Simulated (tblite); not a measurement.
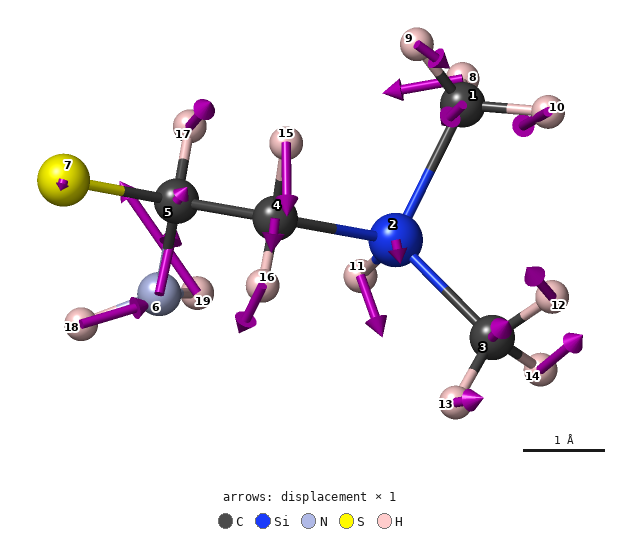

A relaxation of C$_{4}$H$_{12}$NSSi (multiplicity 2). The starting structure is drawn; purple arrows show the displacements, at their true length. The two geometries are superimposed by the best rigid fit.

A ball-and-stick model, seen face on.

Method: GFN2-xTB geometry optimisation, gas phase (tblite 0.8.0). 

Question: Which element moves most?

Answer: Hydrogen: up to 1.70 Å, against 0.97 Å for nitrogen.

Question: Describe the change and its energy.

Answer: H19 moves most after the best rigid fit: 1.70 Å. Largest moves by element: H 1.70 Å, N 0.97 Å, C 0.60 Å, Si 0.30 Å, S 0.14 Å. Among the contacts that change: C5–S7 1.777 → 1.846 Å, Si2–C3 1.843 → 1.905 Å, C3–H12 1.133 → 1.086 Å, Si2–C4 1.874 → 1.918 Å. Among the angles between lasting bonds that change: H18–N6–H19 115.4° → 108.9°, C3–Si2–C4 113.0° → 106.7°, N6–C5–H17 113.5° → 108.7°. Among other motions, groups turn about C5–N6 by about 80°, C1–Si2 by about 55°, Si2–C4 by about 50°. After 198 geometry steps the energy has fallen by 16.4 kcal/mol. The run took 1.8 s on 1 thread of Arm Neoverse V1 (shared host).
